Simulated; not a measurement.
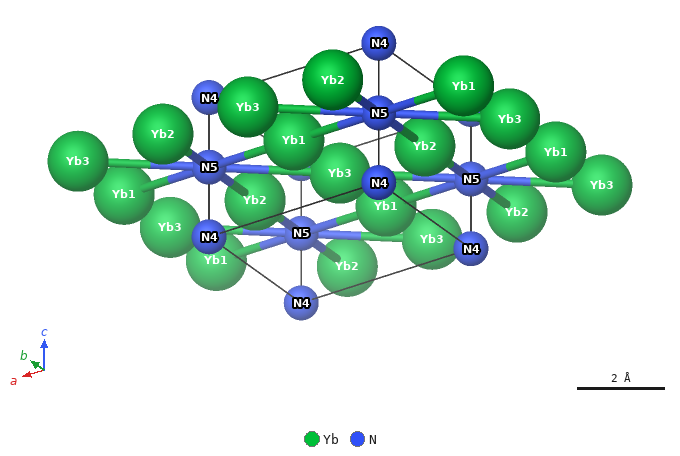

**Figure 1.** The structure as given in the input (ball-and-stick view of the cell of the calculation, seen at an oblique angle; bonded neighbours outside the cell are drawn too; atoms are numbered from 1 in the order of the input). An atom can appear more than once, as a periodic image.

# Yb3N2: geometry relaxation (part 1 of 2)

System: Yb3N2 (P6/mmm, 5 atoms in the cell).
Method: DFT PBE, scalar-relativistic, plane waves, PAW, no spin polarisation.

The structure was made by a generator, so it may or may not be a known phase. Figures and captions count atoms from 1; the log counts them from 0 in places.

### The input
```yaml
crystal:
  lattice:
    - [6.1528668192, 0.0, 0.0]
    - [-3.0764334096, 5.3285389716, 0.0]
    - [0.0, 0.0, 3.3440971649]
  atoms:
    - { symbol: Yb, position: [0.5, 0.0, 0.5] }
    - { symbol: Yb, position: [0.0, 0.5, 0.5] }
    - { symbol: Yb, position: [0.5, 0.5, 0.5] }
    - { symbol: "N", position: [0.0, 0.0, 0.0] }
    - { symbol: "N", position: [0.0, 0.0, 0.5] }
basis:
  ecutwfc: 420
kpoints:
  mp_grid: { grid: [6, 6, 12] }
hamiltonian:
  xc: pbe
scf:
  occupations: { method: gaussian, width: 0.1 }
output:
  forces: true
  stress: true
  eigenvalues: true
  write_density: true
  write_potential: true
  elf: true
  volumetric_format: npy
relax:
  adjacent_minimum: "off"
  f_tol: 0.01
  max_steps: 80
  cell: { stress_tol: 0.05 }
```

Run on 1 thread of Arm Neoverse N1, 98 GiB of memory available, shared host.

Launched with:
```bash
dft run input.yaml --threads 1 --pin off --max-ram 2560MiB --backend cpu --events-out ev --progress --plain --runs-dir out
```

### The program's output
```
Engine: dft, aarch64-unknown-linux-gnu
Pseudopotentials: kind: paw
Pseudopotential: Yb, paw, valence charge 24, recommended cutoff 420 eV (normal), Yb.paw
Pseudopotential: N, paw, valence charge 5, recommended cutoff 420 eV (normal), N.paw
Functional definition: PBE
  parameter kappa = 0.804
  parameter beta = 0.06672455060314922
  exchange = pbe_x(kappa = kappa, mu = beta*pi^2/3)
  correlation = pbe_c(beta = beta)
Crystal: 5 atoms, lattice volume = 109.639 Å³
Basis set: ecut = 420 eV, 2153 PW (Γ), exchange–correlation on 90×90×48 points (8 copies of the dense FFT grid, shifted against one another)
Bands: 50, of which v1, the nominal top of the filled ones, is band 41 counted from 1 (40 counted from 0)
Symmetry: 24 space group operations
Space group: P6/mmm (ITA 191), of the structure as read, at distance tolerance 4.8e-5 Å
k-points: 49 of 432
Non-local potential: Yb, projectors of the file, l = 0: 3, l = 1: 2, l = 2: 2, l = 3: 3
Non-local potential: N, projectors of the file, l = 0: 2, l = 1: 2, l = 2: 1
PAW form: soft (Blöchl's): semilocal exchange-correlation on the pseudo side does not see the compensation charge
PAW one-centre angular grid: Yb, 590 points (default); XC on 64 Gauss nodes
PAW one-centre angular grid: N, 110 points (default); XC on 64 Gauss nodes
Initial density: superposition of atomic densities (neutral atoms: chi_scale 0, normalization atom), corrected by the library's trained network
Initial wavefunctions: pseudopotential atomic-orbital guess
Functional: x = pbe(κ = 0.804, μ = 0.2195149727645171), c = pbe(β = 0.06672455060314922)
SCF iter   1: F=—  HF=-42147.188728 eV  |F-HF|=—  |Δ(HF+E_count)|=         —  Δρ=1.13e-2  dr2=1.42e-1  ethr=1.77e-3  ⟨swp⟩=6.0  Hψ=9703  notcnv=0
preconditioner: auto → Kerker (q_TF=auto, 2.599 Å⁻¹)  [metal: Δε(μ)=0.015 eV  Ē_g=9.149 eV  σ=0.100 eV  W_gap=0.09  n_scr=32 (ndim 8)  ℏωp=30.9 eV  f_vac=0.000  D(μ)=2.12/eV (n_scr^D=6)]
SCF iter   2: F=—  HF=-42147.154850 eV  |F-HF|=—  |Δ(HF+E_count)|=   3.39e-2  Δρ=4.65e-3  dr2=3.00e-2  ethr=1.73e-4  ⟨swp⟩=2.2  Hψ=4756  notcnv=0  defer=2
SCF iter   3: F=—  HF=-42147.146810 eV  |F-HF|=—  |Δ(HF+E_count)|=   8.04e-3  Δρ=1.95e-3  dr2=5.39e-3  ethr=3.66e-5  ⟨swp⟩=2.0  Hψ=2788  notcnv=0  defer=2
SCF iter   4: F=—  HF=-42147.146206 eV  |F-HF|=—  |Δ(HF+E_count)|=   6.05e-4  Δρ=5.50e-4  dr2=6.52e-4  ethr=6.57e-6  ⟨swp⟩=2.7  Hψ=4549  notcnv=0  defer=2
SCF iter   5: F=—  HF=-42147.146235 eV  |F-HF|=—  |Δ(HF+E_count)|=   2.95e-5  Δρ=2.24e-4  dr2=1.07e-4  ethr=7.95e-7  ⟨swp⟩=2.3  Hψ=4191  notcnv=0  defer=2
SCF iter   6: F=—  HF=-42147.146249 eV  |F-HF|=—  |Δ(HF+E_count)|=   1.36e-5  Δρ=6.65e-5  dr2=1.24e-5  ethr=1.31e-7  ⟨swp⟩=2.0  Hψ=3901  notcnv=0  defer=2
SCF iter   7: F=—  HF=-42147.146181 eV  |F-HF|=—  |Δ(HF+E_count)|=   6.82e-5  Δρ=4.62e-5  dr2=3.69e-6  ethr=1.51e-8  ⟨swp⟩=2.1  Hψ=4391  notcnv=0  defer=6
SCF iter   8: F=—  HF=-42147.146180 eV  |F-HF|=—  |Δ(HF+E_count)|=   3.20e-7  Δρ=1.16e-5  dr2=3.57e-7  ethr=4.50e-9  ⟨swp⟩=2.5  Hψ=4355  notcnv=0  defer=6
SCF iter   9: F=-42147.146180 eV  HF=-42147.146180 eV  |F-HF|=1.44e-8  |Δ(HF+E_count)|=   8.82e-8  Δρ=3.43e-6  dr2=2.75e-8  ethr=1.22e-10  ⟨swp⟩=16.3  Hψ=23019  notcnv=0
SCF 1 converged in 9 iterations: F = -42147.146180 eV  dr2 = 2.75e-8
  greatest PAW one-centre occupation: 0.997 electrons in one spin orbital (limit 2), on the Yb atom at site 2 (counted from 0), in its partial waves of l = 0
relax step   1: F+E_penalty+E_count = -42147.14618018 eV  Δ(F+E_penalty+E_count) = +0.000e0 eV  max|allowed force component| = 1.397e-28 eV/Å  Δτ_max = 0.0000 Å  P = -0.805 GPa  Ω = 109.639 Å³  (9 SCF iters, dr2 threshold 1.00e-7 eV, accepted)
Crystal: 5 atoms, lattice volume = 107.624 Å³
Basis set: ecut = 420 eV, 2117 PW (Γ), exchange–correlation on 90×90×48 points (8 copies of the dense FFT grid, shifted against one another)
Initial density: handed on by an earlier stage of this run
Initial wavefunctions: those handed on with the density
iter 1 solved again at ethr=1.23e-5 eV; its pass at ethr=3.10e-3 eV (dr2=1.01e-2 eV) is discarded
SCF iter   1: F=—  HF=-42147.156516 eV  |F-HF|=—  |Δ(HF+E_count)|=         —  Δρ=3.32e-3  dr2=9.61e-3  ethr=1.23e-5  ⟨swp⟩=2.1  Hψ=12513  notcnv=0
preconditioner: auto → Kerker (q_TF=auto, 2.607 Å⁻¹)  [metal: Δε(μ)=0.013 eV  Ē_g=9.115 eV  σ=0.100 eV  W_gap=0.07  n_scr=32 (ndim 8)  ℏωp=31.2 eV  f_vac=0.000  D(μ)=3.23/eV (n_scr^D=26)]
SCF iter   2: F=—  HF=-42147.155161 eV  |F-HF|=—  |Δ(HF+E_count)|=   1.35e-3  Δρ=1.17e-3  dr2=1.64e-3  ethr=1.17e-5  ⟨swp⟩=2.1  Hψ=3381  notcnv=0
SCF iter   3: F=—  HF=-42147.154939 eV  |F-HF|=—  |Δ(HF+E_count)|=   2.22e-4  Δρ=3.23e-4  dr2=2.61e-4  ethr=2.00e-6  ⟨swp⟩=1.6  Hψ=3028  notcnv=0
SCF iter   4: F=—  HF=-42147.154819 eV  |F-HF|=—  |Δ(HF+E_count)|=   1.20e-4  Δρ=1.21e-4  dr2=3.70e-5  ethr=3.19e-7  ⟨swp⟩=2.0  Hψ=4082  notcnv=0
SCF iter   5: F=—  HF=-42147.154814 eV  |F-HF|=—  |Δ(HF+E_count)|=   4.99e-6  Δρ=7.57e-5  dr2=1.00e-5  ethr=4.52e-8  ⟨swp⟩=2.3  Hψ=4358  notcnv=0
SCF iter   6: F=—  HF=-42147.154815 eV  |F-HF|=—  |Δ(HF+E_count)|=   1.12e-7  Δρ=2.35e-5  dr2=1.20e-6  ethr=1.22e-8  ⟨swp⟩=2.4  Hψ=4316  notcnv=0
SCF iter   7: F=-42147.154814 eV  HF=-42147.154814 eV  |F-HF|=3.40e-8  |Δ(HF+E_count)|=   2.28e-7  Δρ=6.84e-6  dr2=9.28e-8  ethr=6.10e-10  ⟨swp⟩=13.6  Hψ=27407  notcnv=0
SCF 2 converged in 7 iterations: F = -42147.154814 eV  dr2 = 9.28e-8
relax step   2: F+E_penalty+E_count = -42147.15481426 eV  Δ(F+E_penalty+E_count) = -8.634e-3 eV  max|allowed force component| = 3.816e-28 eV/Å  Δτ_max = 0.0000 Å  P = -0.183 GPa  Ω = 107.624 Å³  energy of the carried Pulay correction = +2.677e-3 eV  (7 SCF iters, dr2 threshold 5.00e-7 eV, accepted)
Crystal: 5 atoms, lattice volume = 106.852 Å³
iter 1 solved again at ethr=3.26e-6 eV; its pass at ethr=3.10e-3 eV (dr2=2.67e-3 eV) is discarded
SCF iter   1: F=—  HF=-42147.156720 eV  |F-HF|=—  |Δ(HF+E_count)|=         —  Δρ=1.40e-3  dr2=1.70e-3  ethr=3.26e-6  ⟨swp⟩=2.5  Hψ=11623  notcnv=0
preconditioner: auto → Kerker (q_TF=auto, 2.611 Å⁻¹)  [metal: Δε(μ)=0.042 eV  Ē_g=9.140 eV  σ=0.100 eV  W_gap=0.23  n_scr=32 (ndim 8)  ℏωp=31.3 eV  f_vac=0.000  D(μ)=2.90/eV (n_scr^D=14)]
SCF iter   2: F=—  HF=-42147.156478 eV  |F-HF|=—  |Δ(HF+E_count)|=   2.42e-4  Δρ=5.21e-4  dr2=3.23e-4  ethr=2.07e-6  ⟨swp⟩=1.9  Hψ=2967  notcnv=0
SCF iter   3: F=—  HF=-42147.156430 eV  |F-HF|=—  |Δ(HF+E_count)|=   4.78e-5  Δρ=1.34e-4  dr2=4.10e-5  ethr=3.94e-7  ⟨swp⟩=1.8  Hψ=3317  notcnv=0
SCF iter   4: F=—  HF=-42147.156360 eV  |F-HF|=—  |Δ(HF+E_count)|=   6.94e-5  Δρ=4.73e-5  dr2=5.75e-6  ethr=5.00e-8  ⟨swp⟩=2.0  Hψ=4078  notcnv=0
SCF iter   5: F=—  HF=-42147.156359 eV  |F-HF|=—  |Δ(HF+E_count)|=   8.88e-7  Δρ=4.48e-5  dr2=2.24e-6  ethr=7.02e-9  ⟨swp⟩=2.0  Hψ=4351  notcnv=0
SCF iter   6: F=—  HF=-42147.156359 eV  |F-HF|=—  |Δ(HF+E_count)|=   4.91e-8  Δρ=1.03e-5  dr2=2.10e-7  ethr=2.73e-9  ⟨swp⟩=2.3  Hψ=3778  notcnv=0
SCF iter   7: F=-42147.156359 eV  HF=-42147.156359 eV  |F-HF|=9.24e-9  |Δ(HF+E_count)|=   2.39e-8  Δρ=3.12e-6  dr2=2.03e-8  ethr=1.27e-10  ⟨swp⟩=12.1  Hψ=22660  notcnv=0
SCF 3 converged in 7 iterations: F = -42147.156359 eV  dr2 = 2.03e-8
relax step   3: F+E_penalty+E_count = -42147.15635933 eV  Δ(F+E_penalty+E_count) = -1.545e-3 eV  max|allowed force component| = 1.138e-28 eV/Å  Δτ_max = 0.0000 Å  P = +0.018 GPa  Ω = 106.852 Å³  energy of the carried Pulay correction = +3.726e-3 eV  (7 SCF iters, dr2 threshold 1.04e-7 eV, accepted)
Crystal: 5 atoms, lattice volume = 106.832 Å³
iter 1 solved again at ethr=1.82e-8 eV; its pass at ethr=3.10e-3 eV (dr2=1.49e-5 eV) is discarded
SCF iter   1: F=—  HF=-42147.156471 eV  |F-HF|=—  |Δ(HF+E_count)|=         —  Δρ=1.09e-4  dr2=1.23e-5  ethr=1.82e-8  ⟨swp⟩=3.0  Hψ=11906  notcnv=0
preconditioner: auto → Kerker (q_TF=auto, 2.611 Å⁻¹)  [metal: Δε(μ)=0.043 eV  Ē_g=9.148 eV  σ=0.100 eV  W_gap=0.24  n_scr=32 (ndim 8)  ℏωp=31.3 eV  f_vac=0.000  D(μ)=2.74/eV (n_scr^D=14)]
SCF iter   2: F=—  HF=-42147.156409 eV  |F-HF|=—  |Δ(HF+E_count)|=   6.17e-5  Δρ=5.96e-5  dr2=4.67e-6  ethr=1.50e-8  ⟨swp⟩=1.0  Hψ=2451  notcnv=0
SCF iter   3: F=—  HF=-42147.156408 eV  |F-HF|=—  |Δ(HF+E_count)|=   1.26e-6  Δρ=1.49e-5  dr2=4.18e-7  ethr=5.69e-9  ⟨swp⟩=2.3  Hψ=3192  notcnv=0
SCF iter   4: F=—  HF=-42147.156408 eV  |F-HF|=—  |Δ(HF+E_count)|=   6.29e-8  Δρ=6.08e-6  dr2=6.32e-8  ethr=5.10e-10  ⟨swp⟩=2.1  Hψ=3991  notcnv=0
iter 5 did not close the SCF: its close was put off for the readings that it lacked (scf_convergence_deferred on its scf_iter line)
SCF iter   5: F=-42147.156408 eV  HF=-42147.156408 eV  |F-HF|=1.90e-9  |Δ(HF+E_count)|=   5.66e-9  Δρ=1.47e-6  dr2=4.04e-9  ethr=7.70e-11  ⟨swp⟩=2.5  Hψ=4217  notcnv=0
SCF iter   6: F=-42147.156408 eV  HF=-42147.156408 eV  |F-HF|=1.22e-9  |Δ(HF+E_count)|=   1.17e-9  Δρ=7.18e-7  dr2=1.24e-9  ethr=4.93e-12  ⟨swp⟩=7.6  Hψ=19191  notcnv=0
SCF 4 converged in 6 iterations: F = -42147.156408 eV  dr2 = 1.24e-9
relax step   4: F+E_penalty+E_count = -42147.15640785 eV  Δ(F+E_penalty+E_count) = -4.852e-5 eV  max|allowed force component| = 1.241e-29 eV/Å  Δτ_max = 0.0000 Å  P = +0.001 GPa  Ω = 106.832 Å³  energy of the carried Pulay correction = +3.760e-3 eV  (6 SCF iters, dr2 threshold 1.48e-8 eV, accepted)
Initial wavefunctions: pseudopotential atomic-orbital guess (no wavefunctions were taken with the density)
iter 1 solved again at ethr=1.05e-7 eV; its pass at ethr=3.10e-3 eV (dr2=8.60e-5 eV) is discarded
SCF iter   1: F=—  HF=-42147.153095 eV  |F-HF|=—  |Δ(HF+E_count)|=         —  Δρ=8.61e-5  dr2=1.72e-6  ethr=1.05e-7  ⟨swp⟩=5.4  Hψ=19312  notcnv=0
SCF iter   2: F=—  HF=-42147.153036 eV  |F-HF|=—  |Δ(HF+E_count)|=   5.93e-5  Δρ=4.75e-5  dr2=6.06e-7  ethr=2.09e-9  ⟨swp⟩=2.5  Hψ=4649  notcnv=0
SCF iter   3: F=—  HF=-42147.153037 eV  |F-HF|=—  |Δ(HF+E_count)|=   9.92e-7  Δρ=7.33e-6  dr2=4.76e-8  ethr=7.39e-10  ⟨swp⟩=2.0  Hψ=3957  notcnv=0
SCF iter   4: F=—  HF=-42147.153037 eV  |F-HF|=—  |Δ(HF+E_count)|=   3.32e-8  Δρ=1.47e-6  dr2=1.07e-9  ethr=5.80e-11  ⟨swp⟩=2.0  Hψ=4463  notcnv=0
SCF iter   5: F=—  HF=-42147.153037 eV  |F-HF|=—  |Δ(HF+E_count)|=  5.97e-10  Δρ=7.09e-7  dr2=4.15e-10  ethr=1.31e-12  ⟨swp⟩=3.3  Hψ=6017  notcnv=0
SCF iter   6: F=—  HF=-42147.153037 eV  |F-HF|=—  |Δ(HF+E_count)|=  2.91e-11  Δρ=1.68e-7  dr2=2.18e-11  ethr=1.00e-12  ⟨swp⟩=7.6  Hψ=17997  notcnv=0
SCF iter   7: F=-42147.153037 eV  HF=-42147.153037 eV  |F-HF|=7.28e-12  |Δ(HF+E_count)|=  2.18e-11  Δρ=4.89e-8  dr2=3.66e-12  ethr=1.00e-12  ⟨swp⟩=7.1  Hψ=14046  notcnv=0
SCF 5 converged in 7 iterations: F = -42147.153037 eV  dr2 = 3.66e-12
relax step   5: F+E_penalty+E_count = -42147.15303697 eV  Δ(F+E_penalty+E_count) = +3.371e-3 eV  max|allowed force component| = 9.046e-30 eV/Å  Δτ_max = 0.0000 Å  P = -0.044 GPa  Ω = 106.832 Å³  stress off target by 5.04e-2 GPa  SCF on the basis re-selected at this cell (its energy is not comparable with the rows above)  (7 SCF iters)
basis re-selected at this cell: Δ(F+E_penalty+E_count) = +3.371e-3 eV, ΔP = -0.045 GPa vs the last step (what re-selecting the basis moved, of the pressure what is left beyond the Pulay correction that the steps carried, after the strain that the cell walked since its last selection, with what the two solves' SCF thresholds leave and, on support functions, any second-order correction that the steps lacked; it is no measure of the basis error at this ecutwfc). This SCF's stress stands 5.04e-2 GPa from its target on what of the cell is left free (relax.cell.stress_tol is 5.00e-2 GPa) and its largest allowed force component is 9.05e-30 eV/Å (relax.f_tol is 1.00e-2 eV/Å): not within both, so this SCF does not close the relaxation
Crystal: 5 atoms, lattice volume = 106.647 Å³
Basis set: ecut = 420 eV, 2105 PW (Γ), exchange–correlation on 90×90×48 points (8 copies of the dense FFT grid, shifted against one another)
iter 1 solved again at ethr=2.08e-7 eV; its pass at ethr=3.10e-3 eV (dr2=1.70e-4 eV) is discarded
SCF iter   1: F=—  HF=-42147.153399 eV  |F-HF|=—  |Δ(HF+E_count)|=         —  Δρ=3.54e-4  dr2=1.10e-4  ethr=2.08e-7  ⟨swp⟩=2.6  Hψ=11464  notcnv=0
preconditioner: auto → Kerker (q_TF=auto, 2.611 Å⁻¹)  [metal: Δε(μ)=0.039 eV  Ē_g=9.150 eV  σ=0.100 eV  W_gap=0.22  n_scr=32 (ndim 8)  ℏωp=31.3 eV  f_vac=0.000  D(μ)=2.72/eV (n_scr^D=14)]
SCF iter   2: F=—  HF=-42147.153387 eV  |F-HF|=—  |Δ(HF+E_count)|=   1.24e-5  Δρ=1.36e-4  dr2=2.19e-5  ethr=1.34e-7  ⟨swp⟩=1.4  Hψ=2607  notcnv=0
SCF iter   3: F=—  HF=-42147.153320 eV  |F-HF|=—  |Δ(HF+E_count)|=   6.70e-5  Δρ=3.37e-5  dr2=2.47e-6  ethr=2.68e-8  ⟨swp⟩=2.2  Hψ=3725  notcnv=0
SCF iter   4: F=—  HF=-42147.153320 eV  |F-HF|=—  |Δ(HF+E_count)|=   1.23e-9  Δρ=1.12e-5  dr2=3.18e-7  ethr=3.01e-9  ⟨swp⟩=2.0  Hψ=4105  notcnv=0
SCF iter   5: F=—  HF=-42147.153320 eV  |F-HF|=—  |Δ(HF+E_count)|=   4.98e-8  Δρ=1.32e-5  dr2=1.75e-7  ethr=3.88e-10  ⟨swp⟩=2.0  Hψ=4413  notcnv=0
SCF iter   6: F=—  HF=-42147.153320 eV  |F-HF|=—  |Δ(HF+E_count)|=   1.17e-8  Δρ=3.19e-6  dr2=1.60e-8  ethr=2.14e-10  ⟨swp⟩=2.0  Hψ=3475  notcnv=0
SCF iter   7: F=-42147.153320 eV  HF=-42147.153320 eV  |F-HF|=4.80e-10  |Δ(HF+E_count)|=   2.04e-9  Δρ=7.90e-7  dr2=1.38e-9  ethr=7.73e-12  ⟨swp⟩=9.5  Hψ=18975  notcnv=0
SCF 6 converged in 7 iterations: F = -42147.153320 eV  dr2 = 1.38e-9
  greatest PAW one-centre occupation: 0.997 electrons in one spin orbital (limit 2), on the Yb atom at site 1 (counted from 0), in its partial waves of l = 0
relax step   6: F+E_penalty+E_count = -42147.15331980 eV  Δ(F+E_penalty+E_count) = -2.828e-4 eV  max|allowed force component| = 1.022e-28 eV/Å  Δτ_max = 0.0000 Å  P = -0.002 GPa  Ω = 106.647 Å³  energy of the carried Pulay correction = +2.529e-4 eV  (7 SCF iters, dr2 threshold 6.34e-9 eV, accepted)
iter 1 solved again at ethr=6.43e-8 eV; its pass at ethr=3.10e-3 eV (dr2=5.27e-5 eV) is discarded
SCF iter   1: F=—  HF=-42147.153111 eV  |F-HF|=—  |Δ(HF+E_count)|=         —  Δρ=7.02e-6  dr2=1.39e-8  ethr=6.43e-8  ⟨swp⟩=5.4  Hψ=19591  notcnv=0
preconditioner: auto → Kerker (q_TF=auto, 2.611 Å⁻¹)  [metal: Δε(μ)=0.041 eV  Ē_g=9.152 eV  σ=0.100 eV  W_gap=0.23  n_scr=32 (ndim 8)  ℏωp=31.3 eV  f_vac=0.000  D(μ)=2.69/eV (n_scr^D=14)]
SCF iter   2: F=—  HF=-42147.153051 eV  |F-HF|=—  |Δ(HF+E_count)|=   6.02e-5  Δρ=3.86e-6  dr2=5.60e-9  ethr=1.70e-11  ⟨swp⟩=4.0  Hψ=7147  notcnv=0
SCF iter   3: F=—  HF=-42147.153051 eV  |F-HF|=—  |Δ(HF+E_count)|=   6.34e-9  Δρ=7.92e-7  dr2=4.02e-10  ethr=6.82e-12  ⟨swp⟩=2.3  Hψ=3929  notcnv=0
SCF iter   4: F=—  HF=-42147.153051 eV  |F-HF|=—  |Δ(HF+E_count)|=  2.11e-10  Δρ=2.82e-7  dr2=1.22e-10  ethr=1.00e-12  ⟨swp⟩=2.0  Hψ=4028  notcnv=0
iter 5 did not close the SCF: its close was put off for the readings that it lacked (scf_convergence_deferred on its scf_iter line)
SCF iter   5: F=-42147.153051 eV  HF=-42147.153051 eV  |F-HF|=2.91e-11  |Δ(HF+E_count)|=  7.28e-12  Δρ=1.73e-7  dr2=4.93e-11  ethr=1.00e-12  ⟨swp⟩=1.0  Hψ=2451  notcnv=0
SCF iter   6: F=-42147.153051 eV  HF=-42147.153051 eV  |F-HF|=0.00e0  |Δ(HF+E_count)|=  1.46e-11  Δρ=6.32e-8  dr2=9.24e-12  ethr=1.00e-12  ⟨swp⟩=7.6  Hψ=15910  notcnv=0
SCF 7 converged in 6 iterations: F = -42147.153051 eV  dr2 = 9.24e-12
relax step   7: F+E_penalty+E_count = -42147.15305084 eV  Δ(F+E_penalty+E_count) = +2.690e-4 eV  max|allowed force component| = 8.751e-29 eV/Å  Δτ_max = 0.0000 Å  P = -0.004 GPa  Ω = 106.647 Å³  stress off target by 3.79e-3 GPa  SCF on the basis re-selected at this cell (its energy is not comparable with the rows above)  (6 SCF iters)
```

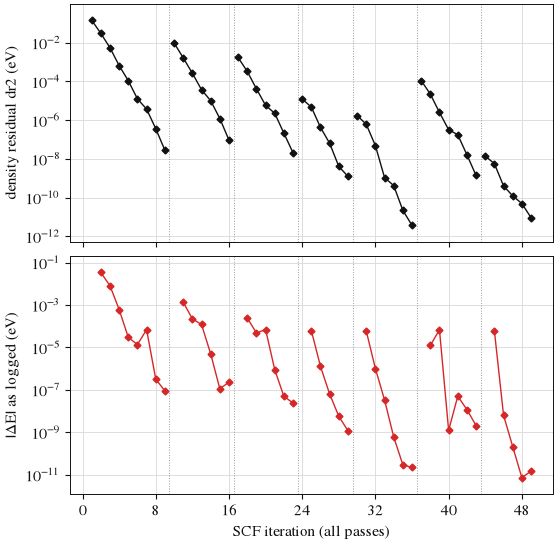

**Figure 2.** Convergence of the self-consistent field: density residual dr2 and size of the energy change against the SCF iteration. The dotted lines part the SCF passes of the relaxation: geometry steps, rejected trials and re-solves on a re-selected basis. The 7 passes take 6 to 9 iterations each, 49 in all.

The PBE cell relaxation behind this (5 atoms in its input) took 4.5 min of wall time on one thread of Arm Neoverse N1. The machine was shared, and the program was a development build.
